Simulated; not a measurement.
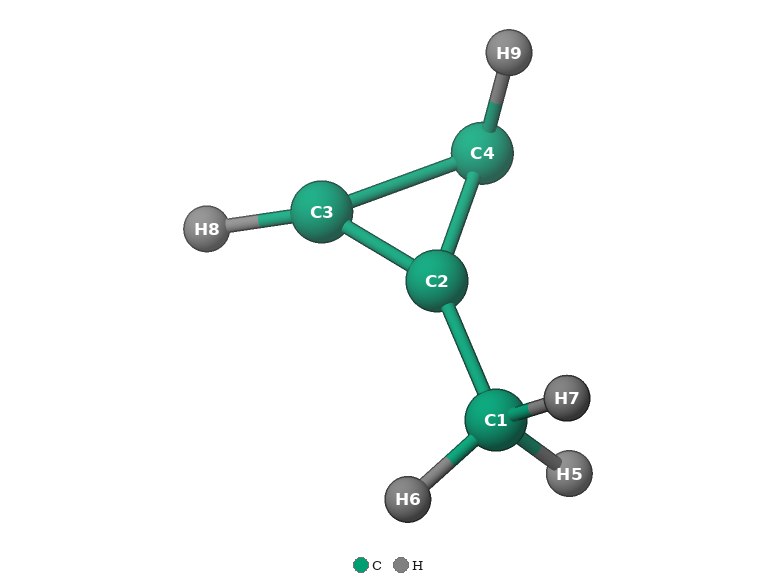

Charge −1, singlet. The computed structure is the end point of a PBE0-D4/def2-TZVPD optimisation. No frequency run is at hand to confirm it as a minimum.

Question: Describe the coordination of atom 4.

Answer: C4 has 3 neighbours (C2 at 1.51, C3 at 1.58, H9 at 1.11 Å); the arrangement is trigonal pyramidal.

Question: How are the neighbours of atom 1 arranged?

Answer: C1 has 4 neighbours (C2 at 1.47, H5 at 1.10, H6 at 1.10, H7 at 1.10 Å); the arrangement is tetrahedral.

Question: What is the dihedral angle C1–C2–C4–C3?

Answer: 160° in size, that is anti.

Timing: a run of the PBE0-D4/def2-TZVPD relaxation behind this (9 atoms in its input) took 46 s of wall time on 2 threads of AMD EPYC 7R32. The host was shared, and the program was a development build.
